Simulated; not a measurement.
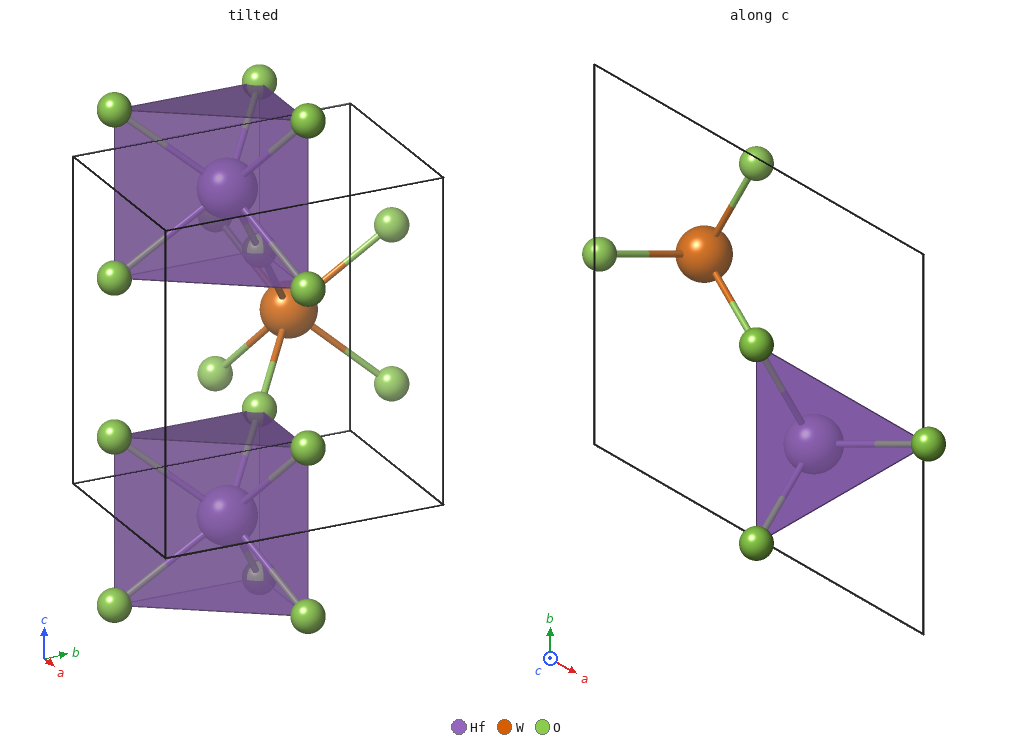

A polyhedral rendering, viewed slightly off an axis and along the c axis. The conventional unit cell is drawn as a box. Some neighbours outside the box are added.

HfWO6, space group P-6m2 (No. 187), a = 5.497 Å, b = 5.497 Å, c = 4.766 Å, α = 90.00°, β = 90.00°, γ = 120.00°. Starting structure: a structure type filled with these elements by a generator (whether the compound takes this form wasn't checked). Earlier steps of the study may have refined or changed the cell and positions. The program was used for an electronic-structure calculation on it.

This one geometry was computed with an electronic-structure code (DFT, plane waves, PAW) at three levels of theory: PBE+U (U_eff = 6.20 eV on W d), LDA and PBE.

Q: Which level gives the highest pressure at this volume, and what does that say about its equilibrium volume?

A: Highest: PBE+U (U_eff = 6.20 eV on W d) (0.4 GPa) and PBE (0.0 GPa), which points to the largest equilibrium volume. Lowest, with the smallest volume: LDA (-8.4 GPa). Levels within 0.5 GPa of each other can't be told apart.

Q: How does the band gap change with the level of theory?

A: All levels give a metal.

Q: Collect the results in a table.

A:
| level | cutoff (eV) | k-mesh of the run's cell | gap (eV) | pressure (GPa) |
| --- | --- | --- | --- | --- |
| PBE+U (U_eff = 6.20 eV on W d) | 420 | 12×12×8 | metal | 0.4 |
| LDA | 420 | 12×12×8 | metal | -8.4 |
| PBE | 420 | 12×12×8 | metal | 0.0 |

Gaps are taken on the k-mesh, the band path or extra points of each run.

Cost: 3 timed runs behind this (inputs of 8 atoms) needed 5 to 9.2 min of wall time each, on one thread of Intel Xeon at 2.7 GHz. Among them: PBE+U single point, 5 min; LDA single point, 9.2 min. Launch command: `dft run input.yaml --threads 1 --pin off --max-ram 2560MiB --backend cpu --events-out ev --progress --plain --runs-dir out`. Each time covers all that its run computed. The hosts were shared with other jobs. The program was a development build.
